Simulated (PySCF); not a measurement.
**C$_{7}$H$_{9}$ClSSi: density, localisation and related maps**

The calculation's input:

```
{"job": {"kind": "nmr", "xc": "PBE0", "basis": "pcSseg-1"}, "charge": 0, "multiplicity": 1}
C      4.366738     0.639163    -0.291619
C      3.683594    -0.346155    -0.195812
Si     2.562480    -1.805182    -0.017143
Cl     3.247836    -3.072375     1.382497
S      0.636450    -1.083006     0.652418
C      0.336666     0.188317    -0.527633
C     -0.809118     0.832969    -0.765897
C     -2.124981     0.678645    -0.174325
C     -3.127231     1.444932    -0.613302
C     -2.342787    -0.330296     0.909085
H      4.979579     1.490383    -0.376987
H      2.403739    -2.460579    -1.308981
H      1.221924     0.459306    -1.082298
H     -0.758062     1.599122    -1.531734
H     -2.988999     2.173715    -1.394239
H     -4.120617     1.364835    -0.206841
H     -2.118283    -1.331510     0.546463
H     -1.684713    -0.129992     1.752205
H     -3.374018    -0.303042     1.251845
```

Launched as:

```sh
OMP_NUM_THREADS=1 python probes_run.py task.json out
```

Geometry: GFN2-xTB.

These are results of PySCF, PBE0/pcSseg-1, SCF density, gas phase, non-relativistic, not measurements.

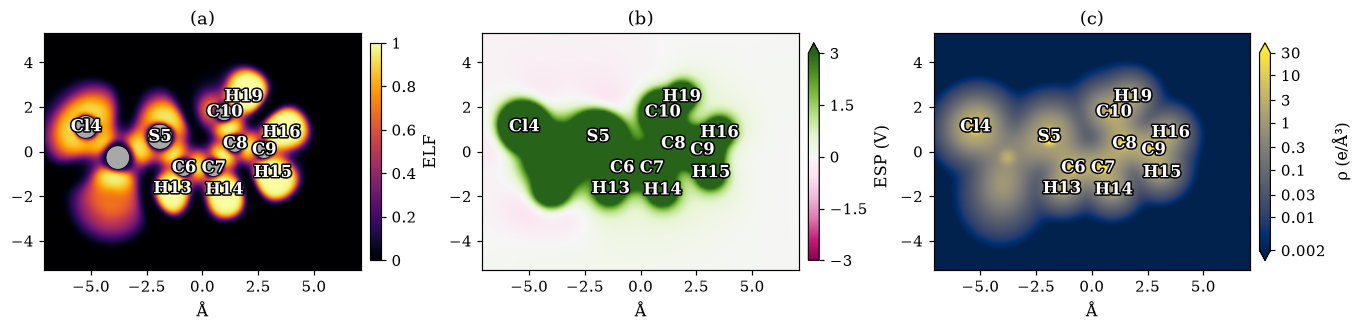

Figure 1. (a) electron localisation function; (b) molecular electrostatic potential; (c) electron density on the plane of atoms C6, C7 and H14. Grey discs cover the atomic cores in the ELF map.

**What does the map show?**

- The section cuts through Cl, S, C and H sites.
- C–S (1.76 Å): ρ at the midpoint is about 1.3 e/Å³; the ELF peaks at about 0.90 between the atoms (a covalent bond).
- C–H (1.08 Å): the density is about 2.1 e/Å³ at the midpoint; the ELF climbs to about 1 towards the hydrogen, as it does in any bond to H: a covalent bond by its length.
- C–C (1.34 Å): ρ at the midpoint is about 2.3 e/Å³; the ELF peaks at about 0.95 between the atoms: a multiple bond.
- The ELF also peaks beside Cl4 and S5, away from the bonds: lone-pair regions.
- In this plane, outside the dense part of the molecule, the potential is most negative (−0.5 V) near C2, which lies off the plane.

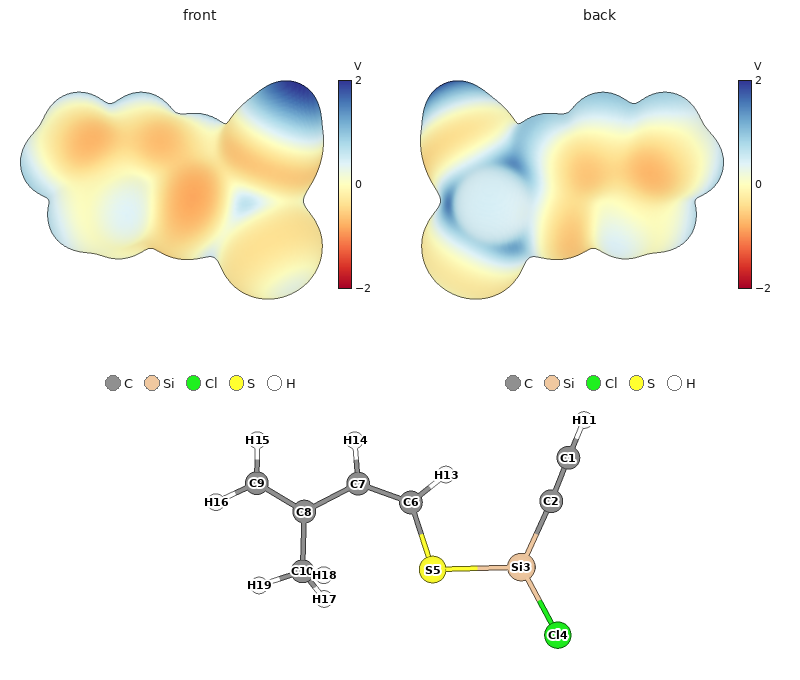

Figure 2. The molecular electrostatic potential painted on the density surface at 0.002 e/bohr³, seen from the front and from behind; red is negative and blue positive. The bare structure is drawn below in the same view.

**Where is the surface potential most negative and most positive?**

The most negative region (about −0.8 V) lies over S5, the most positive (about +1.9 V) over H11. Cl4 shows a σ-hole: about +0.2 V at the tip opposite its bond, against about −0.2 V on its flanks.

**What dipole moment does the calculation give?**

Its dipole moment is 1.99 D.

Cost: the PBE0/pcSseg-1 NMR shielding run behind this (19 atoms in its input) took 63 s of wall time on one thread of Arm Neoverse V2, with a peak memory of 1 GiB. The host was shared with other jobs.
